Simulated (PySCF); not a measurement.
**C₄H₇N₃OSi (SMILES C=Cc1n[nH]c(O[SiH3])n1): density, localisation and related maps**

| atom | x (Å) | y (Å) | z (Å) |
| --- | --- | --- | --- |
| C | 2.8428 | 0.9135 | 0.3481 |
| C | 2.4925 | -0.3076 | -0.0339 |
| C | 1.1170 | -0.7151 | -0.1915 |
| N | 0.7692 | -1.9265 | -0.5743 |
| N | -0.5776 | -1.8900 | -0.5962 |
| C | -0.9831 | -0.6533 | -0.2238 |
| O | -2.2482 | -0.3258 | -0.1555 |
| Si | -2.7647 | 1.1833 | 0.2955 |
| N | 0.0478 | 0.1037 | 0.0357 |
| H | 2.0932 | 1.6565 | 0.5591 |
| H | 3.8740 | 1.2005 | 0.4583 |
| H | 3.2162 | -1.0786 | -0.2542 |
| H | -1.1211 | -2.6958 | -0.8580 |
| H | -4.1895 | 0.9149 | 0.1544 |
| H | -2.3330 | 1.4536 | 1.6620 |
| H | -2.2430 | 2.1757 | -0.6370 |

Geometry: GFN2-xTB.

Method: B3LYP/def2-SVPD, SCF density, gas phase in PySCF 2.14.0.

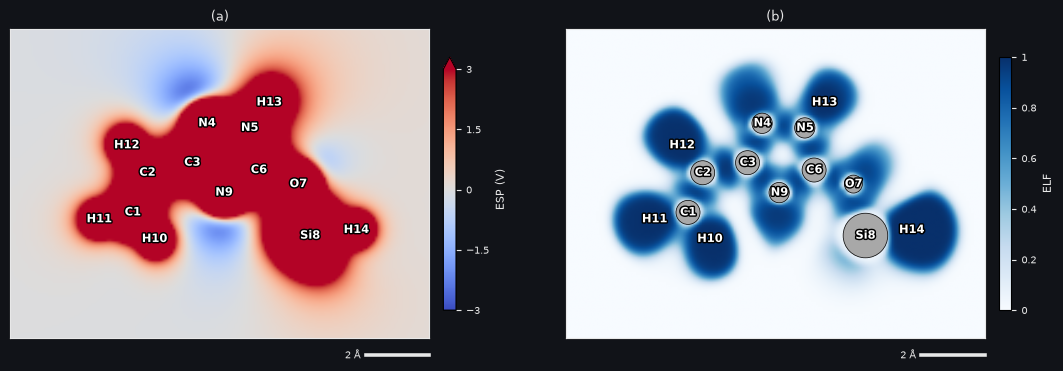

Figure 1. (a) molecular electrostatic potential; (b) electron localisation function on the plane of atoms C2, C3 and N9. Grey discs cover the atomic cores in the ELF map.

> What does the map show?

- The plane passes through C, N, O, Si and H nuclei.
- C–N (1.31 Å): the ELF peaks at about 0.90 between the atoms (a covalent bond).
- C–O (1.31 Å): the ELF peaks at about 0.90 between the atoms: a shared but strongly polarised pair.
- C–C (1.33 Å): the ELF peaks at about 0.95 between the atoms (a multiple bond).
- N–N (1.35 Å): the ELF peaks at about 0.90 between the atoms (a covalent bond).
- Si–O (1.66 Å): the ELF peaks at about 0.90 between the atoms (a polar covalent bond).
- The ELF also peaks beside N9, O7 and N4, away from the bonds: lone-pair regions.
- In this plane, outside the dense part of the molecule, the potential is most negative (−2.3 V) near N4.

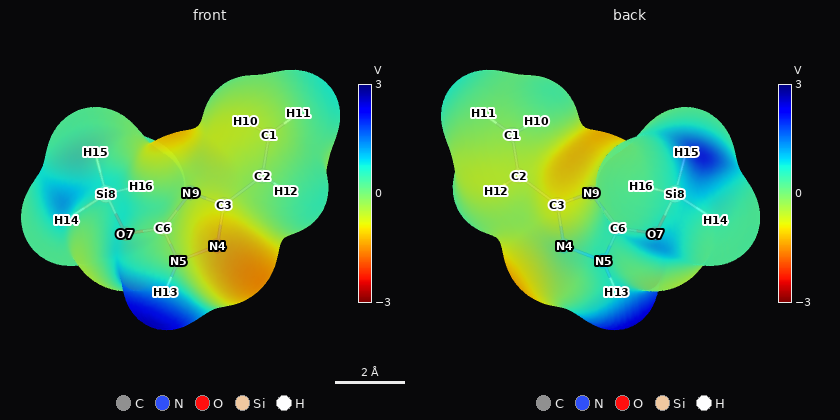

Figure 2. The electrostatic potential painted on the density surface at 0.002 e/bohr³, seen from the front and from behind; red is negative and blue positive.

> Describe the electrostatic potential map.

The most negative region (about −1.6 V) lies over N4, the most positive (about +2.6 V) over H13. N4 is a likely acceptor of a hydrogen bond.

Timing: the TDDFT B3LYP/def2-SVPD run behind this (16 atoms in its input) took 1.9 min of wall time on one thread of Arm Neoverse N1, with a peak memory of 0.98 GiB. The host was shared, so the time is rough.
